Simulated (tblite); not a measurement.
**Geometry relaxation of C2H3Cl**

The run: geometry relaxation of C2H3Cl (vinyl chloride). Method and program: GFN2-xTB geometry optimisation, gas phase (tblite 0.8.0).

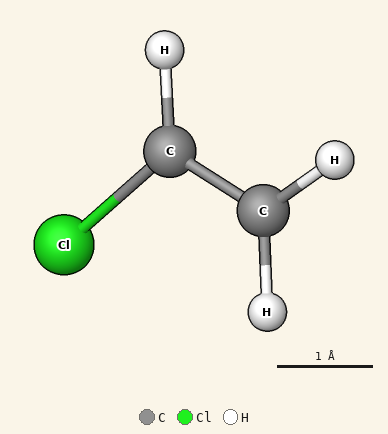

**Figure 1.** The starting structure (ball-and-stick view, seen at an oblique angle).

The input:
```
{"job": {"kind": "relax", "xc": "GFN2-xTB", "basis": "xTB"}, "charge": 0, "multiplicity": 1}
C     -0.697100    -0.109500    -0.041500
C      0.555600     0.294200     0.010200
Cl     1.817200    -0.955100     0.067500
H     -0.877000    -1.164700    -0.088400
H     -1.541900     0.593300    -0.048400
H      0.749500     1.345800     0.057400
```

The first line tells a small driver script what to run in tblite; the rest is the geometry in Å.

Run as:
```bash
OMP_NUM_THREADS=1 python <driver script> task.json out
```

Output:
```
step      E/eV     max force
  0    -280.71879    1.226
  1    -280.76268    0.913
  2    -280.81775    0.661
  3    -280.83953    0.664
  4    -280.85483    0.522
  5    -280.86172    0.317
  6    -280.86626    0.238
  7    -280.86846    0.139
  8    -280.86991    0.158
  9    -280.87111    0.116
 10    -280.87166    0.075
 11    -280.87196    0.074
 12    -280.87231    0.073
 13    -280.87277    0.080
 14    -280.87307    0.059
 15    -280.87316    0.021
 16    -280.87317    0.012
 17    -280.87318    0.013
 18    -280.87319    0.009
```

Trajectory as extended XYZ (Å, eV, eV/Å), 19 frames, from step=0 to step=18:
```
6
Properties=species:S:1:pos:R:3:forces:R:3 step=0 energy=-280.71879
C    -0.6971   -0.1095   -0.0415   -0.3850   0.2100  -0.0580
C     0.5556    0.2942    0.0102   -0.1990  -0.7650   0.1230
Cl    1.8172   -0.9551    0.0675   -0.4250   1.1480  -0.0650
H    -0.8770   -1.1647   -0.0884   -0.4530  -0.1100   0.0130
H    -1.5419    0.5933   -0.0484    0.5880  -0.5220  -0.0340
H     0.7495    1.3458    0.0574    0.8750   0.0380   0.0210
6
Properties=species:S:1:pos:R:3:forces:R:3 step=1 energy=-280.76268
C    -0.7026   -0.1065   -0.0423   -0.1340  -0.3210  -0.0530
C     0.5527    0.2833    0.0120   -0.1080  -0.0240   0.1240
Cl    1.8111   -0.9387    0.0666   -0.2370   0.8800  -0.0530
H    -0.8835   -1.1663   -0.0883   -0.4410   0.0160   0.0140
H    -1.5335    0.5859   -0.0489    0.2080  -0.1870  -0.0370
H     0.7620    1.3463    0.0577    0.7120  -0.3640   0.0050
6
Properties=species:S:1:pos:R:3:forces:R:3 step=2 energy=-280.81775
C    -0.7118   -0.1141   -0.0447    0.4470  -0.4020  -0.0010
C     0.5468    0.2729    0.0175   -0.3620   0.5500   0.0580
Cl    1.7981   -0.8961    0.0641    0.2880   0.2370  -0.0190
H    -0.9033   -1.1672   -0.0876   -0.3960  -0.1580   0.0000
H    -1.5194    0.5733   -0.0505   -0.3540   0.2680  -0.0430
H     0.7958    1.3351    0.0581    0.3760  -0.4950   0.0050
6
Properties=species:S:1:pos:R:3:forces:R:3 step=3 energy=-280.83953
C    -0.7091   -0.1212   -0.0458   -0.2710  -0.3370  -0.0100
C     0.5369    0.2736    0.0209    0.1990   0.6320   0.0440
Cl    1.7967   -0.8717    0.0626    0.4870  -0.0370  -0.0040
H    -0.9192   -1.1713   -0.0874   -0.2880  -0.1400   0.0000
H    -1.5174    0.5707   -0.0520   -0.3050   0.2070  -0.0430
H     0.8183    1.3239    0.0585    0.1780  -0.3260   0.0120
6
Properties=species:S:1:pos:R:3:forces:R:3 step=4 energy=-280.85483
C    -0.7151   -0.1306   -0.0469    0.1270   0.0960   0.0360
C     0.5336    0.2823    0.0246   -0.2480  -0.0890  -0.0280
Cl    1.8037   -0.8513    0.0612    0.5010  -0.1450   0.0060
H    -0.9373   -1.1777   -0.0872   -0.1790  -0.1240   0.0000
H    -1.5191    0.5703   -0.0540   -0.2730   0.1360  -0.0400
H     0.8405    1.3110    0.0591    0.0730   0.1250   0.0270
6
Properties=species:S:1:pos:R:3:forces:R:3 step=5 energy=-280.86172
C    -0.7152   -0.1321   -0.0467   -0.1950   0.0960   0.0210
C     0.5291    0.2844    0.0251    0.0810  -0.2100  -0.0210
Cl    1.8148   -0.8486    0.0609    0.3150  -0.0380   0.0020
H    -0.9455   -1.1817   -0.0871   -0.1100   0.0160   0.0070
H    -1.5247    0.5729   -0.0552   -0.1040  -0.0080  -0.0350
H     0.8478    1.3091    0.0597    0.0130   0.1430   0.0260
6
Properties=species:S:1:pos:R:3:forces:R:3 step=6 energy=-280.86626
C    -0.7189   -0.1325   -0.0461   -0.1170   0.0940   0.0190
C     0.5279    0.2828    0.0253    0.1250  -0.2020  -0.0190
Cl    1.8279   -0.8463    0.0607    0.1340   0.0470  -0.0020
H    -0.9538   -1.1837   -0.0869   -0.0730   0.1020   0.0110
H    -1.5306    0.5746   -0.0568   -0.0070  -0.0670  -0.0270
H     0.8536    1.3092    0.0606   -0.0620   0.0260   0.0180
6
Properties=species:S:1:pos:R:3:forces:R:3 step=7 energy=-280.86846
C    -0.7215   -0.1314   -0.0455    0.0040   0.0410   0.0140
C     0.5288    0.2790    0.0250    0.0920  -0.1030  -0.0130
Cl    1.8377   -0.8443    0.0606    0.0350   0.0730  -0.0050
H    -0.9599   -1.1829   -0.0866   -0.0580   0.1260   0.0120
H    -1.5344    0.5747   -0.0582    0.0290  -0.0560  -0.0200
H     0.8555    1.3089    0.0615   -0.1020  -0.0800   0.0110
6
Properties=species:S:1:pos:R:3:forces:R:3 step=8 energy=-280.86991
C    -0.7226   -0.1301   -0.0447    0.0790  -0.0070   0.0080
C     0.5305    0.2748    0.0246    0.0380  -0.0150  -0.0070
Cl    1.8450   -0.8416    0.0604   -0.0070   0.0630  -0.0060
H    -0.9651   -1.1802   -0.0862   -0.0510   0.0980   0.0120
H    -1.5366    0.5740   -0.0594    0.0470  -0.0230  -0.0130
H     0.8549    1.3070    0.0622   -0.1060  -0.1170   0.0060
6
Properties=species:S:1:pos:R:3:forces:R:3 step=9 energy=-280.87111
C    -0.7222   -0.1289   -0.0439    0.0920  -0.0420  -0.0010
C     0.5328    0.2706    0.0241   -0.0110   0.0430   0.0000
Cl    1.8515   -0.8380    0.0601   -0.0150   0.0310  -0.0070
H    -0.9708   -1.1760   -0.0856   -0.0440   0.0310   0.0100
H    -1.5374    0.5729   -0.0608    0.0600   0.0210  -0.0050
H     0.8524    1.3033    0.0630   -0.0810  -0.0830   0.0030
6
Properties=species:S:1:pos:R:3:forces:R:3 step=10 energy=-280.87166
C    -0.7210   -0.1288   -0.0436    0.0450  -0.0440  -0.0060
C     0.5339    0.2688    0.0239   -0.0210   0.0330   0.0040
Cl    1.8541   -0.8356    0.0598    0.0000   0.0050  -0.0060
H    -0.9743   -1.1734   -0.0851   -0.0370  -0.0210   0.0070
H    -1.5363    0.5725   -0.0616    0.0630   0.0410  -0.0020
H     0.8497    1.3005    0.0635   -0.0490  -0.0140   0.0030
6
Properties=species:S:1:pos:R:3:forces:R:3 step=11 energy=-280.87196
C    -0.7198   -0.1294   -0.0436   -0.0040  -0.0320  -0.0080
C     0.5343    0.2683    0.0238   -0.0120   0.0020   0.0040
Cl    1.8551   -0.8343    0.0595    0.0130  -0.0050  -0.0050
H    -0.9764   -1.1725   -0.0847   -0.0310  -0.0460   0.0050
H    -1.5343    0.5729   -0.0619    0.0590   0.0440  -0.0010
H     0.8474    1.2991    0.0637   -0.0260   0.0370   0.0040
6
Properties=species:S:1:pos:R:3:forces:R:3 step=12 energy=-280.87231
C    -0.7187   -0.1308   -0.0438   -0.0490  -0.0130  -0.0070
C     0.5346    0.2677    0.0239    0.0020  -0.0320   0.0040
Cl    1.8563   -0.8330    0.0592    0.0230  -0.0100  -0.0030
H    -0.9794   -1.1725   -0.0842   -0.0200  -0.0580   0.0030
H    -1.5308    0.5743   -0.0624    0.0490   0.0400   0.0000
H     0.8442    1.2983    0.0641   -0.0050   0.0730   0.0040
6
Properties=species:S:1:pos:R:3:forces:R:3 step=13 energy=-280.87277
C    -0.7176   -0.1332   -0.0441   -0.0770   0.0070  -0.0040
C     0.5349    0.2665    0.0240    0.0140  -0.0550   0.0030
Cl    1.8589   -0.8312    0.0586    0.0260  -0.0070  -0.0010
H    -0.9844   -1.1735   -0.0834   -0.0030  -0.0520   0.0000
H    -1.5251    0.5772   -0.0630    0.0280   0.0280   0.0000
H     0.8396    1.2982    0.0647    0.0120   0.0790   0.0020
6
Properties=species:S:1:pos:R:3:forces:R:3 step=14 energy=-280.87307
C    -0.7176   -0.1353   -0.0444   -0.0570   0.0140   0.0000
C     0.5351    0.2650    0.0242    0.0110  -0.0430   0.0020
Cl    1.8618   -0.8298    0.0580    0.0160   0.0000   0.0010
H    -0.9887   -1.1751   -0.0827    0.0110  -0.0260  -0.0030
H    -1.5205    0.5802   -0.0636    0.0070   0.0150   0.0010
H     0.8361    1.2990    0.0653    0.0120   0.0400  -0.0010
6
Properties=species:S:1:pos:R:3:forces:R:3 step=15 energy=-280.87316
C    -0.7182   -0.1358   -0.0444   -0.0200   0.0070   0.0020
C     0.5351    0.2642    0.0243    0.0000  -0.0170   0.0010
Cl    1.8631   -0.8294    0.0579    0.0050   0.0050   0.0010
H    -0.9898   -1.1760   -0.0826    0.0130  -0.0060  -0.0030
H    -1.5193    0.5814   -0.0637   -0.0010   0.0100   0.0010
H     0.8355    1.2996    0.0654    0.0030   0.0020  -0.0030
6
Properties=species:S:1:pos:R:3:forces:R:3 step=16 energy=-280.87317
C    -0.7187   -0.1357   -0.0444   -0.0030   0.0010   0.0020
C     0.5350    0.2639    0.0243   -0.0040  -0.0040   0.0010
Cl    1.8633   -0.8294    0.0580    0.0010   0.0050   0.0010
H    -0.9895   -1.1762   -0.0827    0.0090   0.0000  -0.0020
H    -1.5196    0.5817   -0.0637   -0.0010   0.0090   0.0010
H     0.8358    1.2997    0.0654   -0.0020  -0.0110  -0.0030
6
Properties=species:S:1:pos:R:3:forces:R:3 step=17 energy=-280.87318
C    -0.7189   -0.1356   -0.0443    0.0030  -0.0010   0.0020
C     0.5349    0.2638    0.0243   -0.0050   0.0020   0.0010
Cl    1.8633   -0.8293    0.0580    0.0000   0.0040   0.0010
H    -0.9891   -1.1763   -0.0827    0.0060   0.0020  -0.0020
H    -1.5198    0.5819   -0.0636    0.0000   0.0060   0.0010
H     0.8359    1.2995    0.0653   -0.0040  -0.0120  -0.0020
6
Properties=species:S:1:pos:R:3:forces:R:3 step=18 energy=-280.87319
C    -0.7192   -0.1355   -0.0442    0.0050  -0.0020   0.0010
C     0.5347    0.2636    0.0244   -0.0030   0.0040   0.0000
Cl    1.8634   -0.8292    0.0580   -0.0010   0.0010   0.0010
H    -0.9887   -1.1764   -0.0829    0.0010   0.0020  -0.0010
H    -1.5199    0.5823   -0.0636    0.0010   0.0020   0.0010
H     0.8358    1.2992    0.0651   -0.0030  -0.0080  -0.0020
```

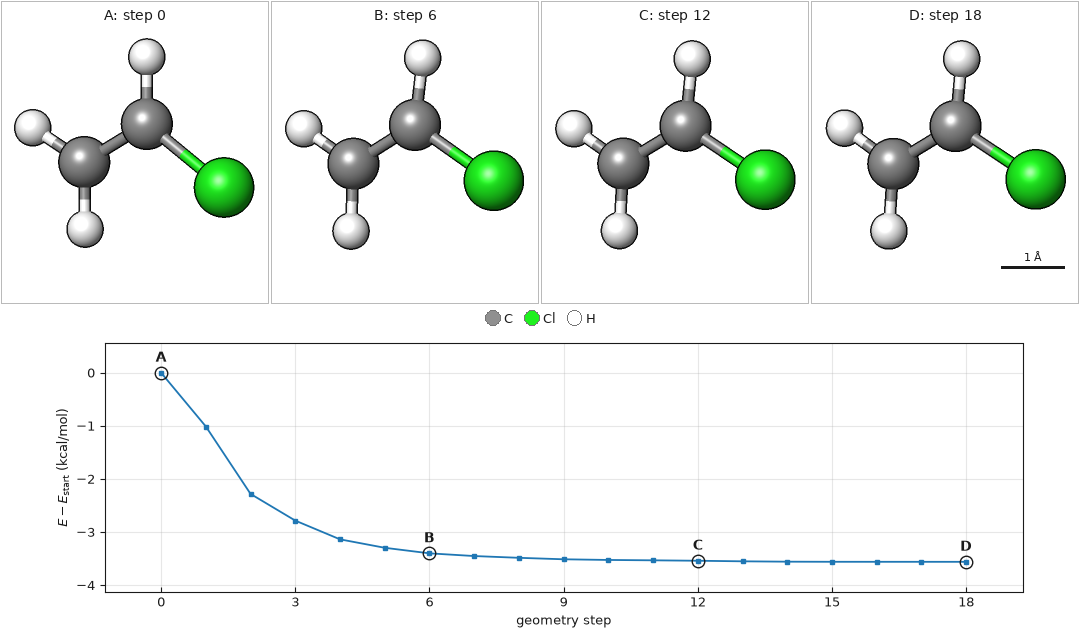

**Figure 2.** Frames of the relaxation (ball-and-stick view, seen at a tilt) above the curves, on which the letters mark them (steps are counted from 0).

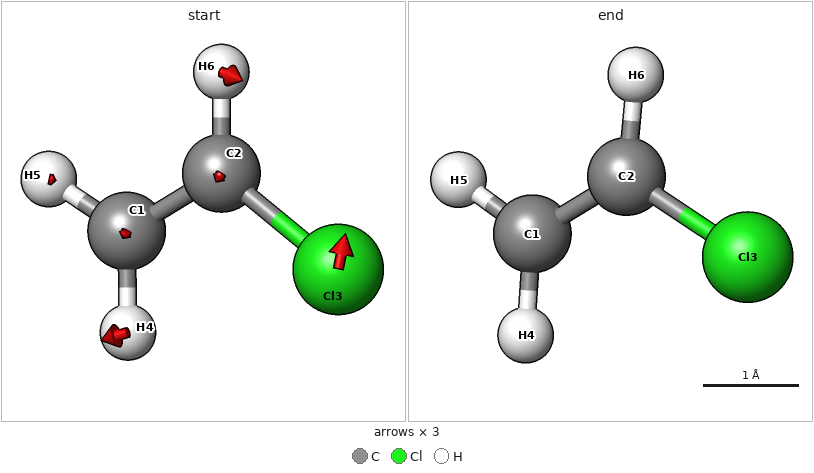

**Figure 3.** Before (left) and after (right) the relaxation, at one scale (ball-and-stick view, seen at a tilt). The red arrows give the displacements, magnified 3 times. The largest move after the best rigid fit is that of Cl3, 0.13 Å. Largest moves by element: Cl 0.13 Å, H 0.11 Å, C 0.04 Å. Among the contacts that change: C2–Cl3 1.776 → 1.721 Å, C1–H5 1.099 → 1.076 Å, C1–H4 1.071 → 1.076 Å. Among the angles that change: Cl3–C2–H6 124.1° → 113.2°, C1–C2–H6 118.4° → 123.9°, C1–C2–Cl3 117.5° → 122.9°. After 18 geometry steps the energy has fallen by 3.56 kcal/mol. Largest force component: 1.1 eV/Å at the start, 0.008 eV/Å at the end. (Atoms are counted from 1 in the order of the input.)

Results in brief:

- outcome: converged
- total energy: −280.8732 eV
- hardware: 1 CPU thread, shared host
- peak memory: 0.18 GiB

The GFN2-xTB geometry optimisation behind this (6 atoms in its input) took 0.05 s (wall time) on one thread of Arm Neoverse V1. The machine was shared, so the time is rough.
